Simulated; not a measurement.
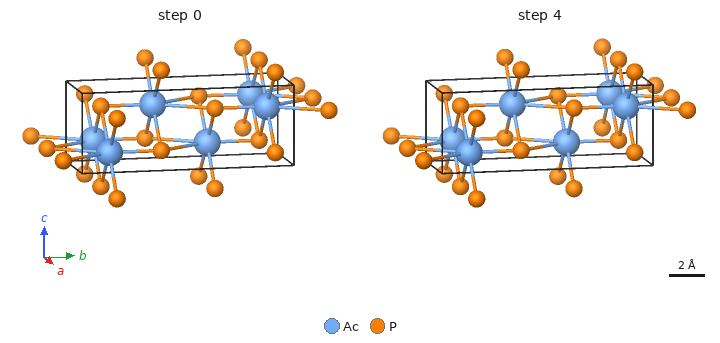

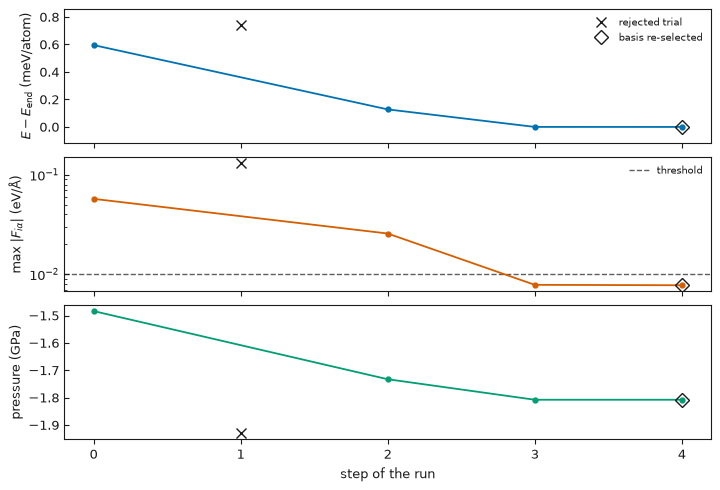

First and last geometry of a relaxation of crystalline AcP (built on the CrB type) (coarse preliminary run), with the history of the run. Style: ball-and-stick. Shown: the conventional cell (2 times the calculation's cell), slightly off an axis. Lengths and directions refer to the drawn axes.

Case: volume 30.728 Å^3/atom.

These are results of DFT PBE, scalar-relativistic, plane waves, PAW, not measurements.

The input:
```yaml
crystal:
  lattice:
    - [2.1141876499, -6.2274889897, 0.0]
    - [2.1141876499, 6.2274889897, 0.0]
    - [0.0, 0.0, 4.6677269693]
  atoms:
    - { symbol: Ac, position: [0.8714568524, 0.1285431476, 0.25] }
    - { symbol: Ac, position: [0.1285431476, 0.8714568524, 0.75] }
    - { symbol: P, position: [0.6266436655, 0.3733563345, 0.25] }
    - { symbol: P, position: [0.3733563345, 0.6266436655, 0.75] }
basis:
  ecutwfc: 600
  ecutrho_ratio: 5
kpoints:
  mp_grid: { grid: [4, 4, 4] }
hamiltonian:
  xc: pbe
scf:
  occupations: { method: gaussian, width: 0.05 }
output:
  forces: true
  stress: true
  eigenvalues: true
relax:
  f_tol: 0.01
  max_steps: 40
  cell: { stress_tol: 0.1, fix: [volume] }
```

Run as
```bash
dft run input.yaml --threads 2 --pin off --max-ram 3072MiB --backend cpu --events-out ev --progress --plain --runs-dir out
```

> Did the run converge, and what did it change?

It converged. After 2 accepted moves (4 points after the start) the energy has fallen by 0.6 meV per atom. Largest force component: 0.057 eV/Å at the start, 0.0078 eV/Å at the end. The pressure goes from −1.48 to −1.81 GPa. The line search rejected the trial step at point 1 of the run. At 1 point the geometry stayed and the basis and grid were re-selected for the new cell (energy shift of less than 0.05 meV per atom at most each time). The largest moves relative to the cell, 0.015 Å, are those of P3 and P4. P4 goes along −b. Largest moves by element: P 0.015 Å, Ac 0.010 Å. The drawn cell changes at constant volume: a unchanged at 4.228 Å, b 12.455 → 12.395 Å (−0.5 %), c 4.668 → 4.691 Å (+0.5 %). Among the contacts that change: Ac1–P3 3.817 → 3.783 Å, Ac1–P3 (another image) 3.049 → 3.060 Å, Ac1–P4 3.149 → 3.158 Å. The space group stays Cmcm (No. 63).

The PBE fixed-volume relaxation behind this (4 atoms in its input) took 27 s of wall time on 2 threads of Arm Neoverse V1, with a peak memory of 0.71 GiB. The host was shared with other jobs. The program was a development build.
